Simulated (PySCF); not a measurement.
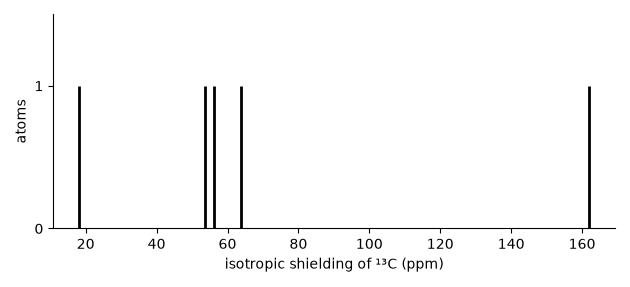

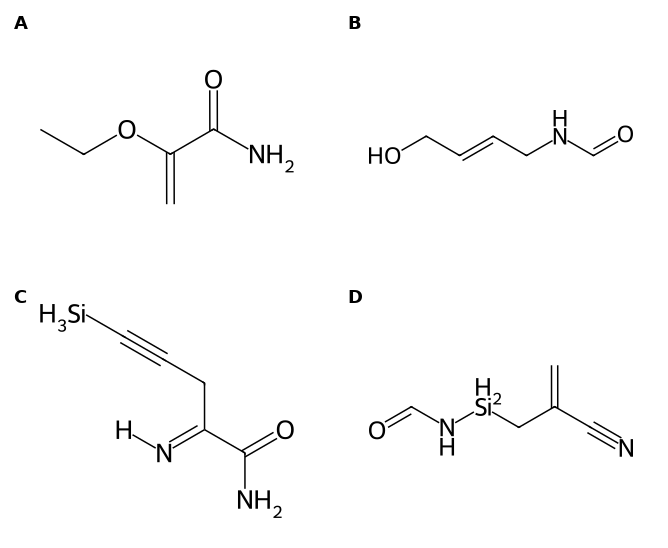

The sticks are computed shieldings of one of the molecules, for one fixed geometry (GFN2-xTB) with near-equal lines merged to their mean. Low shielding means a high chemical shift. Method: GIAO PBE0/pcSseg-1 NMR shielding, non-relativistic, gas phase (PySCF 2.14.0).

Which molecule gives this pattern?

Answer. D, `C=C(C#N)C[SiH2]NC=O`. Its 5 C atoms give lines at 18.0, 53.7, 56.3, 63.7, 162.1 ppm.

The geometry is semi-empirical. Around Si such bond lengths and angles can be off by a tenth of an ångström or more and by several degrees, and values that hang on the shape move with them.

Time and hardware: 4 timed runs behind this (PBE0/pcSseg-1 NMR shielding; inputs of 17 atoms) took 24 to 42 s of wall time each, on one thread of Arm Neoverse V1 or Arm Neoverse V2. The hosts were shared, so the times are rough.
